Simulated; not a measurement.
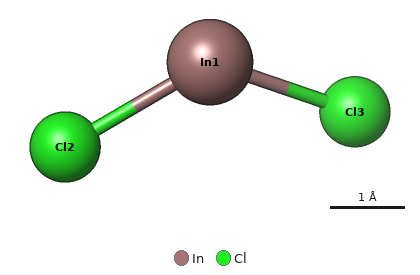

*The input geometry (ball-and-stick view, seen at a tilt; atoms are numbered from 1 in the order of the input). Sticks mark near contacts.*

# Run report: InCl$_{2}$, geometry relaxation

The run: geometry relaxation of InCl$_{2}$, multiplicity 2. Method and program: r2SCAN/def2-SVP, UKS, core potentials def2-SVP.

Figures and captions count atoms from 1; the log counts them from 0 in places.

The input:
```yaml
crystal:
  periodic: [false, false, false]
  atoms:
    - symbol: In
      position_ang: [0.019100, 0.009200, 0.035600]
    - symbol: Cl
      position_ang: [1.200200, -1.933300, -0.195800]
    - symbol: Cl
      position_ang: [-1.394700, 0.871700, -1.539000]
basis:
  gaussian: {orbitals: def2-SVP}
magnetization: {spin_polarized: true, initial_magnetization: 1}
hamiltonian: {xc: r2scan}
relax: {}
```

Run on 1 thread of Arm Neoverse V2, 24 GiB of memory available, shared host.

Launch command:
```bash
dft run run.yaml --threads 1 --pin off --max-ram 3480MiB --events-out events.jsonl --progress --plain --runs-dir runs
```

Log:
```
The last accepted step is kept in runs//last_step.txt (removed where the run ends without a failure and the disk answers)
Functional definition: r2SCAN
  name "r2SCAN"
  parameter k0 = 0.174
  parameter k1 = 0.065
  parameter a1 = 4.9479
  exchange = r2scan_x(k0 = k0, k1 = k1, a1 = a1)
  correlation = r2scan_c
706 factors; their error is unknown
mean field evaluation 1: about -30212.7035 eV, gradient 1.4e1 eV
mean field evaluation 2: about -30210.3566 eV, gradient 2.4e1 eV
mean field evaluation 4: about -30213.8183 eV, gradient 5.5e-1 eV
mean field evaluation 8: about -30213.7912 eV, gradient 1.0e-2 eV
mean field -30213.79121114 eV, -1110.3363473660 hartree, gradient 7.6e-5 eV, S^2 0.753677; 0 other end points of the search recorded, 0 dependent functions left out
the calculation of the forces begins
reference -30213.79122723 eV, -1110.3363479575 hartree; 28, 27 occupied and 34, 35 virtual orbitals, 706 factors
relax step   1: F+E_penalty+E_count = -30213.79121114 eV  Δ(F+E_penalty+E_count) = +0.000e0 eV  max|allowed force component| = 1.323e0 eV/Å  Δτ_max = 0.0000 Å  (30 SCF iters, accepted)
these checks for a lower state are left out or cut short: starts, cluster_reference, orbital_swaps, neighbouring_geometries, increment
706 factors; their error is unknown
mean field evaluation 16: about -30213.9037 eV, gradient 8.3e0 eV
mean field -30213.93923278 eV, -1110.3417870611 hartree, gradient 2.5e-5 eV, S^2 0.754363; 0 other end points of the search recorded, 0 dependent functions left out
the calculation of the forces begins
reference -30213.93924878 eV, -1110.3417876489 hartree; 28, 27 occupied and 34, 35 virtual orbitals, 706 factors
relax step   2: F+E_penalty+E_count = -30213.93923278 eV  Δ(F+E_penalty+E_count) = -1.480e-1 eV  max|allowed force component| = 4.752e-2 eV/Å  Δτ_max = 0.0908 Å  (32 SCF iters, accepted)
these checks for a lower state are left out or cut short: starts, cluster_reference, orbital_swaps, neighbouring_geometries, increment
706 factors; their error is unknown
mean field -30213.94124727 eV, -1110.3418610921 hartree, gradient 1.4e-5 eV, S^2 0.754296; 0 other end points of the search recorded, 0 dependent functions left out
the calculation of the forces begins
reference -30213.94126326 eV, -1110.3418616800 hartree; 28, 27 occupied and 34, 35 virtual orbitals, 706 factors
relax step   3: F+E_penalty+E_count = -30213.94124727 eV  Δ(F+E_penalty+E_count) = -2.014e-3 eV  max|allowed force component| = 1.782e-2 eV/Å  Δτ_max = 0.0289 Å  (32 SCF iters, accepted)
these checks for a lower state are left out or cut short: starts, cluster_reference, orbital_swaps, neighbouring_geometries, increment
706 factors; their error is unknown
mean field evaluation 32: about -30213.9687 eV, gradient 2.0e-1 eV
mean field -30213.94131720 eV, -1110.3418636620 hartree, gradient 1.5e-5 eV, S^2 0.754275; 0 other end points of the search recorded, 0 dependent functions left out
the calculation of the forces begins
reference -30213.94133320 eV, -1110.3418642500 hartree; 28, 27 occupied and 34, 35 virtual orbitals, 706 factors
relax step   4: F+E_penalty+E_count = -30213.94131720 eV  Δ(F+E_penalty+E_count) = -6.993e-5 eV  max|allowed force component| = 3.223e-4 eV/Å  Δτ_max = 0.0055 Å  (33 SCF iters, accepted)
```

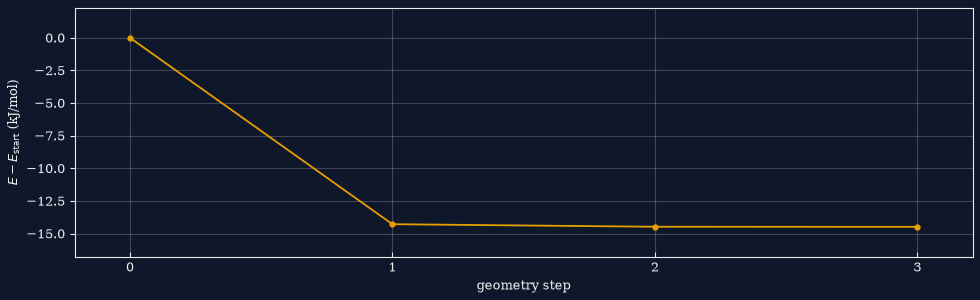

*Progress of the relaxation, step by step (the first geometry is step 0 here and step 1 in the log).*

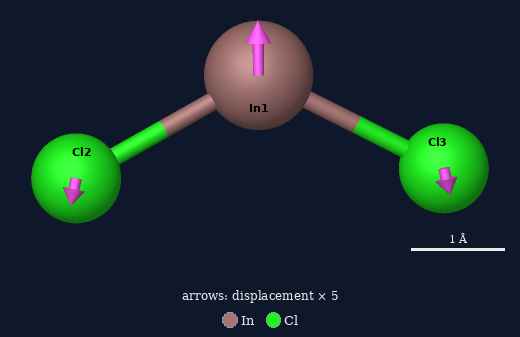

*The starting structure with the displacements as pink arrows, magnified 5 times (ball-and-stick view, seen at a tilt). The two geometries are laid on each other by the best rigid fit.*

Over 3 geometry steps the energy falls by 14.5 kJ/mol. The largest force component goes from 1.3 to 0.00032 eV/Å. The atom that moves furthest after the best rigid fit is In1 (0.12 Å). Largest moves by element: In 0.12 Å, Cl 0.06 Å. Distances before and after: In1–Cl2 2.285 → 2.384 Å. Among the angles that change: Cl2–In1–Cl3 124.8° → 117.5°. (Atoms are counted from 1 in the order of the input.)

```
706 factors; their error is unknown
mean field -30213.94131720 eV, -1110.3418636620 hartree, gradient 1.5e-5 eV, S^2 0.754275; 1 other end points of the search recorded, 0 dependent functions left out
the calculation of the forces begins
reference -30213.94133320 eV, -1110.3418642500 hartree; 28, 27 occupied and 34, 35 virtual orbitals, 706 factors
Total energy: -30213.94133320 eV, -1110.3418642500 hartree
Atom 0 at     0.032109     0.069659     0.136668 Å, force     0.000009     0.000037     0.000064 eV/Å
Atom 1 at     1.202299    -1.972833    -0.241885 Å, force     0.000277    -0.000322     0.000114 eV/Å
Atom 2 at    -1.409808     0.850774    -1.593983 Å, force    -0.000286     0.000285    -0.000178 eV/Å
Dipole moment:     0.059796     0.277578     0.464151 e Å
```

Trajectory as extended XYZ (Å, eV, eV/Å), 4 frames, from step=1 to step=4:
```
3
Properties=species:S:1:pos:R:3:forces:R:3 step=1 energy=-30213.79121
In    0.0191    0.0092    0.0356    0.1699   0.7918   1.3228
Cl    1.2002   -1.9333   -0.1958    0.6933  -1.2373  -0.2587
Cl   -1.3947    0.8717   -1.5390   -0.8632   0.4455  -1.0641
3
Properties=species:S:1:pos:R:3:forces:R:3 step=2 energy=-30213.93923
In    0.0291    0.0556    0.1131   -0.0003  -0.0012  -0.0020
Cl    1.2240   -1.9876   -0.2196   -0.0433   0.0475  -0.0215
Cl   -1.4285    0.8797   -1.5927    0.0436  -0.0464   0.0235
3
Properties=species:S:1:pos:R:3:forces:R:3 step=3 energy=-30213.94125
In    0.0318    0.0680    0.1339   -0.0016  -0.0074  -0.0124
Cl    1.2059   -1.9757   -0.2387   -0.0123   0.0178  -0.0006
Cl   -1.4130    0.8553   -1.5943    0.0139  -0.0104   0.0130
3
Properties=species:S:1:pos:R:3:forces:R:3 step=4 energy=-30213.94132
In    0.0321    0.0697    0.1367    0.0000   0.0000   0.0001
Cl    1.2023   -1.9728   -0.2419    0.0003  -0.0003   0.0001
Cl   -1.4098    0.8508   -1.5940   -0.0003   0.0003  -0.0002
```

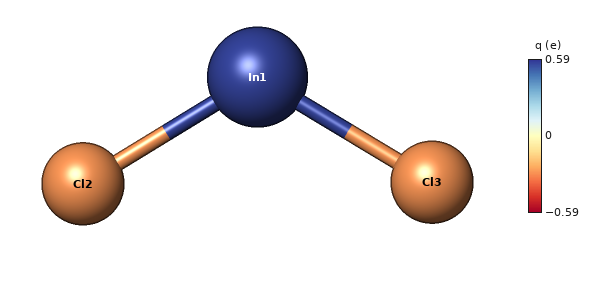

*Mulliken charges, as the colour of each atom (ball-and-stick view, seen on its broad side; atoms are numbered from 1 in the order of the input).*

By element: In +0.56 and Cl −0.28 e.

Results in brief:

- outcome: converged
- total energy: −1110.341864 hartree
- basis functions: 62
- largest force: 0.000 eV/Å
- ⟨S²⟩: 0.754
- SCF solution under orbital rotations: stable
- dipole moment: 2.61 D
- wall time: 28 s
- peak memory: 0.17 GiB
